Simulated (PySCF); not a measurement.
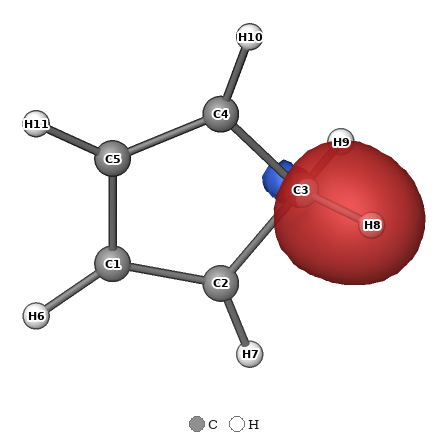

C5H6, SMILES `C1=CCC=C1`. Foster–Boys orbitals, occupied; each surface holds about 70 % of the orbital's density. Energies are diagonal elements of the Fock matrix.

Computed with PySCF, PBE0/def2-TZVP, geometry: GFN2-xTB. No frequency check shows the geometry to be a minimum.

Input script:

```python
import numpy as np
from pyscf import gto, scf, dft, lo
from pyscf.data.elements import chemcore

def solve(mol, dm0=None, hcore=None):
    mf = (dft.UKS if mol.spin else dft.RKS)(mol, xc='pbe0')
    mf.grids.level = 3
    mf = mf.density_fit(auxbasis='def2-universal-jkfit')
    mf.conv_tol, mf.max_cycle = 1e-8, 80
    if hcore is not None:
        mf.get_hcore = lambda *args: hcore
    mf.kernel(dm0)
    if not mf.converged:
        mf = mf.newton().run(mf.mo_coeff, mf.mo_occ, max_cycle=30)
    assert mf.converged, 'SCF not converged'
    return mf

mol = gto.M(atom='''
C      0.98512     0.72407     0.00015
C     -0.27902     1.16536    -0.00033
C     -1.21227    -0.00013     0.00036
C     -0.27883    -1.16540    -0.00011
C      0.98526    -0.72391     0.00000
H      1.87829     1.32323     0.00064
H     -0.61715     2.18537    -0.00065
H     -1.86218    -0.00013     0.87793
H     -1.86229    -0.00014    -0.87762
H     -0.61676    -2.18535    -0.00053
H      1.87853    -1.32286    -0.00021
''', basis='def2-tzvp', charge=0, spin=0, verbose=4)
mf = solve(mol)
occ_all = mf.mo_coeff[:, mf.mo_occ > 0]
occ = occ_all[:, chemcore(mol):]
bo = lo.Boys(mol, occ)
loc = bo.kernel()
for _ in range(5):
    new, stable = bo.stability(return_status=True)
    if stable:
        break
    loc = bo.kernel(new)
fock, s = mf.get_fock(), mf.get_ovlp()
ortho = lo.orth_ao(mol, 'meta_lowdin')
labels = mol.ao_labels(fmt=None)
vir = loc[:, :0]
both = np.hstack([loc, vir])
p = (ortho.T @ s @ both) ** 2
pop = np.array([p[[l[0] == a for l in labels]].sum(0) for a in range(mol.natm)])
spd = np.array([[p[[l[0] == a and l[2][-1] == k for l in labels]].sum(0) for k in 'spd'] for a in range(mol.natm)])
eps = np.einsum('pi,pq,qi->i', both, fock, both)
for i in np.argsort(eps):
    top = np.argsort(-pop[:, i])[:3]
    print('%3d %s %9.4f Eh ' % (i + 1, 'occ' if i < loc.shape[1] else 'vir', eps[i]), '  '.join('%s%d %.3f' % (mol.atom_symbol(a), a + 1, pop[a, i]) for a in top))
np.savez('result.npz', c=both, nocc=loc.shape[1], pop=pop, spd=spd, eps=eps, e=mf.e_tot)
```

Run with:

```sh
OMP_NUM_THREADS=1 python input.py
```

The run took 15 s on 1 thread of Intel(R) Xeon(R) Platinum 8488C (Sapphire Rapids), on a shared host, peak memory 0.71 GiB.

Q: What does this orbital represent?

A: σ bond C3–H8 (C3 55 %, H8 42 %; −13.7 eV).
